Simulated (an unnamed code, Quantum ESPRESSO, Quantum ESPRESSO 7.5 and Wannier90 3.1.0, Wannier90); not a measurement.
# straight Cu chain, spacing 2.30 Å: Wannier functions and conductance

Wanted: localised orbitals and the quantum conductance of this wire: straight Cu chain, spacing 2.30 Å.

Calculated with Quantum ESPRESSO 7.5 and Wannier90 3.1.0; plane-wave DFT, PBE, PseudoDojo norm-conserving pseudopotentials (cross-check by the unnamed code with PAW datasets).

In doubt: a PseudoDojo file used here is known to give poor structures and forces, which bears on pressures, cells, forces and phonons.

### Step 1. Set-up

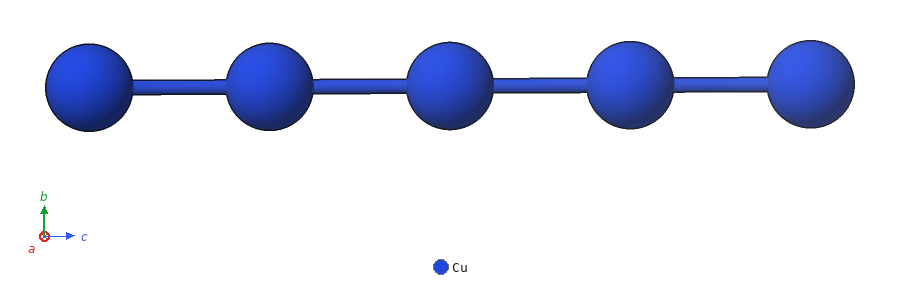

The starting structure, seen from the side, with the c axis across the page (copper blue). 1×1×4 cells are drawn. Some periodic images of atoms are drawn too.

The cell holds 1 atom: 1 Cu. Cell: a = 8.000 Å, b = 8.000 Å, c = 2.300 Å, α = 90.0°, β = 90.0°, γ = 90.0°. Vacuum lies along a and b. The structure's axis is c.

### Step 2. SCF with pw.x

scf.in reads:

```
&control
  prefix = 'scf'
  outdir = './out'
  pseudo_dir = './pseudo'
  calculation = 'scf'
  tprnfor = .true.
/
&system
  ibrav = 0
  nat = 1
  ntyp = 1
  ecutwfc = 84
  ecutrho = 336
  occupations = 'smearing'
  smearing = 'mv'
  degauss = 0.005
/
&electrons
  conv_thr = 1e-07
  mixing_beta = 0.4
  electron_maxstep = 120
  mixing_mode = 'local-TF'
/
ATOMIC_SPECIES
  Cu  63.5460  Cu.dojo-sr-pbe-0.4.1-standard.upf
CELL_PARAMETERS angstrom
  8.00000000000000 0.00000000000000 0.00000000000000
  0.00000000000000 8.00000000000000 0.00000000000000
  0.00000000000000 0.00000000000000 2.30000000000000
ATOMIC_POSITIONS crystal
  Cu  0.000000000000 0.000000000000 0.000000000000
K_POINTS automatic
  1 1 32 0 0 0
```

On the command line:

```sh
$ OMP_NUM_THREADS=1 mpirun -n 2 pw.x -nk 2 -in scf.in > scf.out
```

The program printed:

```text
Program PWSCF v.7.5 starts
[citation notice left out]

     Parallel version (MPI & OpenMP), running on       2 processor cores
     Number of MPI processes:                 2
     Threads/MPI process:                     1

     MPI processes distributed on     1 nodes
[...]
Current dimensions of program PWSCF are:
     Max number of different atomic species (ntypx) = 10
     Max number of k-points (npk) =  40000
     Max angular momentum in pseudopotentials (lmaxx) =  4
     Message from routine setup:
     using ibrav=0 with symmetry is DISCOURAGED, use correct ibrav instead

     K-points division:     npool     =       2
     Subspace diagonalization in iterative solution of the eigenvalue problem:
     a serial algorithm will be used

     G-vector sticks info
     --------------------
     sticks:   dense  smooth     PW     G-vecs:    dense   smooth      PW
     Sum        6125    6125   1781               103397   103397   16233

     Using Slab Decomposition

     bravais-lattice index     =            0
     lattice parameter (alat)  =      15.1178  a.u.
     unit-cell volume          =     993.3548 (a.u.)^3
     number of atoms/cell      =            1
     number of atomic types    =            1
     number of electrons       =        19.00
     number of Kohn-Sham states=           14
     kinetic-energy cutoff     =      84.0000  Ry
     charge density cutoff     =     336.0000  Ry
     scf convergence threshold =      1.0E-07
     mixing beta               =       0.4000
     number of iterations used =            8  local-TF  mixing
     Exchange-correlation= PBE
                           (   1   4   3   4   0   0   0)

     celldm(1)=  15.117809  celldm(2)=   0.000000  celldm(3)=   0.000000
     celldm(4)=   0.000000  celldm(5)=   0.000000  celldm(6)=   0.000000

     crystal axes: (cart. coord. in units of alat)
               a(1) = (   1.000000   0.000000   0.000000 )
               a(2) = (   0.000000   1.000000   0.000000 )
               a(3) = (   0.000000   0.000000   0.287500 )

     reciprocal axes: (cart. coord. in units 2 pi/alat)
               b(1) = (  1.000000  0.000000  0.000000 )
               b(2) = (  0.000000  1.000000  0.000000 )
               b(3) = (  0.000000  0.000000  3.478261 )

     PseudoPot. # 1 for Cu read from file:
     ./pseudo/Cu.dojo-sr-pbe-0.4.1-standard.upf
     Pseudo is Norm-conserving + core correction, Zval = 19.0
     Generated using ONCVPSP code by D. R. Hamann
     Using radial grid of 1492 points,  6 beta functions with:
                l(1) =   0
                l(2) =   0
                l(3) =   1
                l(4) =   1
                l(5) =   2
                l(6) =   2

     atomic species   valence    mass     pseudopotential
     Cu               19.00    63.54600     Cu( 1.00)

     16 Sym. Ops., with inversion, found

   Cartesian axes

     site n.     atom                  positions (alat units)
         1        Cu     tau(   1) = (   0.0000000   0.0000000   0.0000000  )

     number of k points=    17  Marzari-Vanderbilt smearing, width (Ry)=  0.0050
                       cart. coord. in units 2pi/alat
        k(    1) = (   0.0000000   0.0000000   0.0000000), wk =   0.0625000
        k(    2) = (   0.0000000   0.0000000   0.1086957), wk =   0.1250000
        k(    3) = (   0.0000000   0.0000000   0.2173913), wk =   0.1250000
        k(    4) = (   0.0000000   0.0000000   0.3260870), wk =   0.1250000
        k(    5) = (   0.0000000   0.0000000   0.4347826), wk =   0.1250000
        k(    6) = (   0.0000000   0.0000000   0.5434783), wk =   0.1250000
        k(    7) = (   0.0000000   0.0000000   0.6521739), wk =   0.1250000
        k(    8) = (   0.0000000   0.0000000   0.7608696), wk =   0.1250000
        k(    9) = (   0.0000000   0.0000000   0.8695652), wk =   0.1250000
        k(   10) = (   0.0000000   0.0000000   0.9782609), wk =   0.1250000
[...]
k(   17) = (   0.0000000   0.0000000  -1.7391304), wk =   0.0625000

     Dense  grid:   103397 G-vectors     FFT dimensions: (  90,  90,  25)

     Estimated max dynamical RAM per process >     133.65 MB

     Estimated total dynamical RAM >     242.05 MB

     Initial potential from superposition of free atoms

     starting charge      18.9997, renormalised to      19.0000

     negative rho (up, down):  2.217E-07 0.000E+00
     Starting wfcs are   10 randomized atomic wfcs +    4 random wfcs

     total cpu time spent up to now is        0.7 secs

     per-process dynamical memory:    77.7 Mb

     Self-consistent Calculation

     iteration #  1     ecut=    84.00 Ry     beta= 0.40
     Davidson diagonalization with overlap
     ethr =  1.00E-02,  avg # of iterations =  7.1

     Threshold (ethr) on eigenvalues was too large:
     Diagonalizing with lowered threshold

     Davidson diagonalization with overlap
     ethr =  3.87E-04,  avg # of iterations =  1.4

     negative rho (up, down):  4.728E-07 0.000E+00

     total cpu time spent up to now is        4.7 secs

     total energy              =    -379.06582029 Ry
     estimated scf accuracy    <       0.07699741 Ry

     iteration #  2     ecut=    84.00 Ry     beta= 0.40
[...]
Minimization algorithm failed to find Fermi energy: reverting to bisection
     Possible cause: smearing is larger than the electronic band-gap.

[...]
total energy              =    -379.07327948 Ry
     estimated scf accuracy    <       0.00146484 Ry

     iteration #  3     ecut=    84.00 Ry     beta= 0.40
[...]
Minimization algorithm failed to find Fermi energy: reverting to bisection
     Possible cause: smearing is larger than the electronic band-gap.

[...]
total energy              =    -379.07346789 Ry
     estimated scf accuracy    <       0.00057377 Ry

     iteration #  4     ecut=    84.00 Ry     beta= 0.40
[...]
Minimization algorithm failed to find Fermi energy: reverting to bisection
     Possible cause: smearing is larger than the electronic band-gap.

[...]
total energy              =    -379.07347948 Ry
     estimated scf accuracy    <       0.00008201 Ry

     iteration #  5     ecut=    84.00 Ry     beta= 0.40
[...]
Minimization algorithm failed to find Fermi energy: reverting to bisection
     Possible cause: smearing is larger than the electronic band-gap.

[...]
total energy              =    -379.07347293 Ry
     estimated scf accuracy    <       0.00002205 Ry

     iteration #  6     ecut=    84.00 Ry     beta= 0.40
[...]
Minimization algorithm failed to find Fermi energy: reverting to bisection
     Possible cause: smearing is larger than the electronic band-gap.

[...]
total energy              =    -379.07347706 Ry
     estimated scf accuracy    <       0.00000593 Ry

     iteration #  7     ecut=    84.00 Ry     beta= 0.40
[...]
Minimization algorithm failed to find Fermi energy: reverting to bisection
     Possible cause: smearing is larger than the electronic band-gap.

[...]
total energy              =    -379.07347875 Ry
     estimated scf accuracy    <       0.00000118 Ry

     iteration #  8     ecut=    84.00 Ry     beta= 0.40
[...]
Minimization algorithm failed to find Fermi energy: reverting to bisection
     Possible cause: smearing is larger than the electronic band-gap.

[...]
total energy              =    -379.07347847 Ry
     estimated scf accuracy    <       0.00000047 Ry

     iteration #  9     ecut=    84.00 Ry     beta= 0.40
[...]
Minimization algorithm failed to find Fermi energy: reverting to bisection
     Possible cause: smearing is larger than the electronic band-gap.

[...]
End of self-consistent calculation

          k = 0.0000 0.0000 0.0000 ( 12961 PWs)   bands (ev):

  -114.1164 -71.6102 -71.4528 -71.4528  -6.7902  -4.5121  -4.3000  -4.2985
    -3.5312  -3.5312  -0.4028  -0.4028   1.2496   2.4666

          k = 0.0000 0.0000 0.1087 ( 12937 PWs)   bands (ev):

  -114.1162 -71.6119 -71.4526 -71.4526  -6.7564  -4.4992  -4.2963  -4.2949
    -3.5563  -3.5563  -0.3610  -0.3610   1.2763   2.4937

          k = 0.0000 0.0000 0.2174 ( 12905 PWs)   bands (ev):

  -114.1156 -71.6173 -71.4521 -71.4521  -6.6557  -4.4607  -4.2856  -4.2842
    -3.6282  -3.6282  -0.2388  -0.2388   1.3564   2.5750

          k = 0.0000 0.0000 0.3261 ( 12929 PWs)   bands (ev):

  -114.1146 -71.6259 -71.4513 -71.4513  -6.4893  -4.3969  -4.2681  -4.2668
    -3.7378  -3.7378  -0.0436  -0.0436   1.4900   2.7106

          k = 0.0000 0.0000 0.4348 ( 12893 PWs)   bands (ev):

  -114.1133 -71.6375 -71.4502 -71.4502  -6.2599  -4.3078  -4.2447  -4.2434
    -3.8738  -3.8738   0.2159   0.2159   1.6773   2.9006

          k = 0.0000 0.0000 0.5435 ( 12961 PWs)   bands (ev):

  -114.1118 -71.6518 -71.4489 -71.4489  -5.9719  -4.2161  -4.2150  -4.1927
    -4.0259  -4.0259   0.5324   0.5324   1.9184   3.1451

[...]
the Fermi energy is    -3.5175 ev

!    total energy              =    -379.07347857 Ry
     estimated scf accuracy    <       0.00000008 Ry
     smearing contrib. (-TS)   =       0.00031742 Ry
     internal energy E=F+TS    =    -379.07379598 Ry

     The total energy is F=E-TS. E is the sum of the following terms:
     one-electron contribution =    -601.45202690 Ry
     hartree contribution      =     298.83629593 Ry
     xc contribution           =     -46.56854401 Ry
     ewald contribution        =     -29.88952100 Ry

     convergence has been achieved in   9 iterations

     Forces acting on atoms (cartesian axes, Ry/au):

     atom    1 type  1   force =     0.00000000    0.00000000    0.00000000

     Total force =     0.000000     Total SCF correction =     0.000000

[...]
=------------------------------------------------------------------------------=
   JOB DONE.
=------------------------------------------------------------------------------=
```

Wall time 21 s (2 MPI ranks of Arm Neoverse V2, shared host); peak memory 0.28 GiB.

Read from the output:

| Item | Value |
| --- | --- |
| free energy | -5157.5574 eV |
| Fermi energy | -3.518 eV |

The program's own clock; routines nest. Time by routine:

```csv
routine,wall time (s),calls
PWSCF,20.1,1
electrons,19.15,1
c_bands,12.83,10
cegterg,11.66,90
fftw,10.45,7578
h_psi,10.25,319
vloc_psi,9.55,319
mix_rho,3.47,10
sum_band,2.25,10
ffts,1.76,934
init_run,0.72,1
v_of_rho,0.53,10
wfcinit,0.49,1
init_us_2,0.37,198
```

The run needed 9 iterations to bring the estimated error under 1e-07 Ry.

### Step 3. Full uniform mesh without symmetry

Wannier90 needs the states on a whole uniform mesh, listed point by point, without symmetry.

nscf.in reads:

```
&control
  prefix = 'nscf'
  outdir = './out'
  pseudo_dir = './pseudo'
  calculation = 'nscf'
/
&system
  ibrav = 0
  nat = 1
  ntyp = 1
  ecutwfc = 84
  ecutrho = 336
  occupations = 'smearing'
  smearing = 'mv'
  degauss = 0.005
  nosym = .true.
  noinv = .true.
  nbnd = 21
/
&electrons
  conv_thr = 1e-09
  mixing_beta = 0.4
  electron_maxstep = 120
  mixing_mode = 'local-TF'
  diago_full_acc = .true.
/
ATOMIC_SPECIES
  Cu  63.5460  Cu.dojo-sr-pbe-0.4.1-standard.upf
CELL_PARAMETERS angstrom
  8.00000000000000 0.00000000000000 0.00000000000000
  0.00000000000000 8.00000000000000 0.00000000000000
  0.00000000000000 0.00000000000000 2.30000000000000
ATOMIC_POSITIONS crystal
  Cu  0.000000000000 0.000000000000 0.000000000000
K_POINTS crystal
16
  0.0000000000 0.0000000000 0.0000000000 0.0625
  0.0000000000 0.0000000000 0.0625000000 0.0625
  0.0000000000 0.0000000000 0.1250000000 0.0625
  0.0000000000 0.0000000000 0.1875000000 0.0625
  0.0000000000 0.0000000000 0.2500000000 0.0625
  0.0000000000 0.0000000000 0.3125000000 0.0625
  0.0000000000 0.0000000000 0.3750000000 0.0625
  0.0000000000 0.0000000000 0.4375000000 0.0625
  0.0000000000 0.0000000000 0.5000000000 0.0625
  0.0000000000 0.0000000000 0.5625000000 0.0625
  0.0000000000 0.0000000000 0.6250000000 0.0625
  0.0000000000 0.0000000000 0.6875000000 0.0625
  0.0000000000 0.0000000000 0.7500000000 0.0625
  0.0000000000 0.0000000000 0.8125000000 0.0625
  0.0000000000 0.0000000000 0.8750000000 0.0625
  0.0000000000 0.0000000000 0.9375000000 0.0625
```

On the command line:

```sh
$ cp -r out/scf.save out/nscf.save
$ cp out/scf.xml out/nscf.xml
$ OMP_NUM_THREADS=1 mpirun -n 2 pw.x -nk 1 -in nscf.in > nscf.out
```

The program printed:

```text
[banner, memory and clock lines left out]
Program PWSCF v.7.5 starts
[citation notice left out]

[...]
bravais-lattice index     =            0
     lattice parameter (alat)  =      15.1178  a.u.
     unit-cell volume          =     993.3548 (a.u.)^3
     number of atoms/cell      =            1
     number of atomic types    =            1
     number of electrons       =        19.00
     number of Kohn-Sham states=           21
     kinetic-energy cutoff     =      84.0000  Ry
     charge density cutoff     =     336.0000  Ry
     Exchange-correlation= PBE
                           (   1   4   3   4   0   0   0)

[...]
PseudoPot. # 1 for Cu read from file:
     ./pseudo/Cu.dojo-sr-pbe-0.4.1-standard.upf
     Pseudo is Norm-conserving + core correction, Zval = 19.0
     Generated using ONCVPSP code by D. R. Hamann
     Using radial grid of 1492 points,  6 beta functions with:
                l(1) =   0
                l(2) =   0
                l(3) =   1
                l(4) =   1
                l(5) =   2
                l(6) =   2

     atomic species   valence    mass     pseudopotential
     Cu               19.00    63.54600     Cu( 1.00)

     No symmetry found

[...]
number of k points=    16  Marzari-Vanderbilt smearing, width (Ry)=  0.0050
[...]
Dense  grid:   103397 G-vectors     FFT dimensions: (  90,  90,  25)

     The potential is recalculated from file :
     ./out/nscf.save/charge-density

     Starting wfcs are   10 randomized atomic wfcs +   11 random wfcs

     Band Structure Calculation
     Davidson diagonalization with overlap

     ethr =  5.26E-12,  avg # of iterations = 39.6

     End of band structure calculation

          k = 0.0000 0.0000 0.0000 ( 12961 PWs)   bands (ev):

  -114.1231 -71.6163 -71.4591 -71.4591  -6.7928  -4.5146  -4.3045  -4.3030
    -3.5360  -3.5360  -0.4032  -0.4032   1.2510   2.4668   4.0907   4.0907
     4.1692   4.6051   7.3267   7.3267   8.3447

          k = 0.0000 0.0000 0.2174 ( 12905 PWs)   bands (ev):

  -114.1223 -71.6234 -71.4584 -71.4584  -6.6583  -4.4633  -4.2901  -4.2887
    -3.6330  -3.6330  -0.2392  -0.2392   1.3578   2.5752   4.2074   4.2074
     4.2749   4.7130   7.4494   7.4494   8.4467

[...]
the Fermi energy is    -3.5467 ev
     (compare with:    -3.5175 eV, computed in scf)

[...]
```

Wall time 20 s (2 MPI ranks); peak memory 0.13 GiB; 39 s of CPU time.

Numbers from this step:

- Fermi energy: -3.547 eV

The program's own clock; routines nest. Time by routine:

```
     routine  wall time (s)  calls
       PWSCF          19.21      1
   electrons          19.02      1
     c_bands          19.02      1
     cegterg          18.15     38
       h_psi          14.64    687
    vloc_psi           13.8    687
        fftw           12.8  14144
h_psi:calbec           0.39    687
      calbec           0.38    687
  add_vuspsi           0.36    687
     cdiaghg           0.26    649
       g_psi           0.15    633
    init_run           0.13      1
      hinit0           0.06      1
```

[end of part 1 of 5]

[Logs are printed without paths, hosts, clocks, repeated set-up lines and the standing remarks that a program may print on its own settings, such as how far it seeks lower states.]

[Hosts, paths, dates, database ids (printed as entryN), source tags and the programs' standing remarks are cut or masked in the printed files.]

[Maps of the electrostatic potential energy from the unnamed code leave out the sawtooth potential of an applied field or a dipole correction, so their vacuum need not be flat; planar profiles and work functions include it.]
